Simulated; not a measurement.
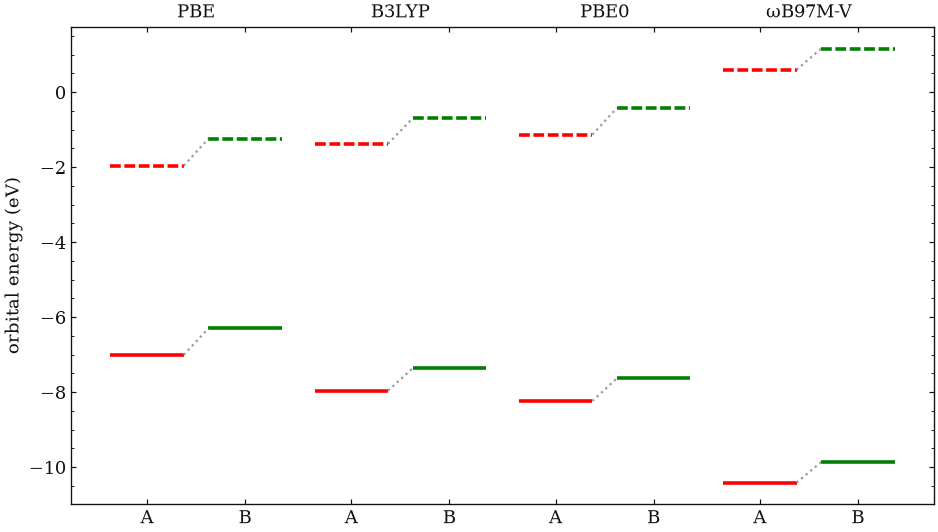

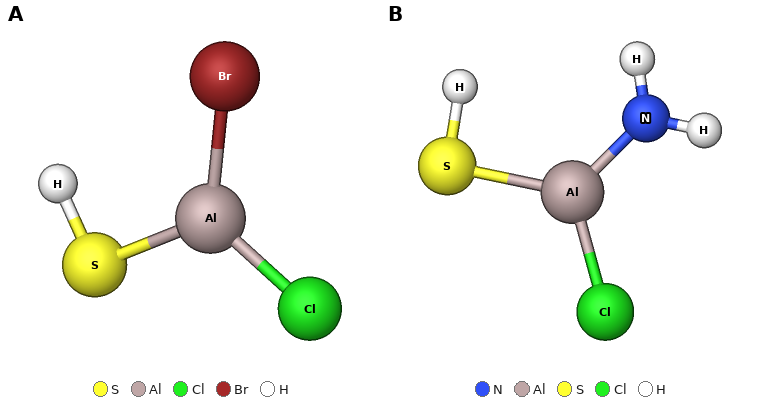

One change: A, AlHSBrCl (SMILES [SH][Al]([Cl])[Br]), becomes B, AlNH₃SCl (SMILES [NH2][Al]([SH])[Cl]). Br on Al is replaced by NH₂. HOMO (solid) and LUMO (dashed) computed in def2-TZVPP at PBE0-D4/def2-TZVP geometries, both minima by their frequencies, gas phase. Empty levels above zero depend strongly on the basis.

What does the change do to HOMO and LUMO?

PBE: the HOMO rises by 0.71 eV, the LUMO rises by 0.72 eV, and the separation goes from 5.05 to 5.06 eV. B3LYP: the HOMO rises by 0.60 eV, the LUMO rises by 0.68 eV, and the separation goes from 6.59 to 6.66 eV. PBE0: the HOMO rises by 0.61 eV, the LUMO rises by 0.71 eV, and the separation goes from 7.11 to 7.21 eV. ωB97M-V: the HOMO rises by 0.55 eV, the LUMO rises by 0.56 eV, and the separation goes from 11.01 to 11.03 eV.

Do the functionals agree on the effect?

They agree on the direction for both levels; the HOMO shift lies between 0.55 and 0.71 eV and the LUMO shift between 0.56 and 0.72 eV, while the separations themselves differ by up to 6.0 eV between functionals.
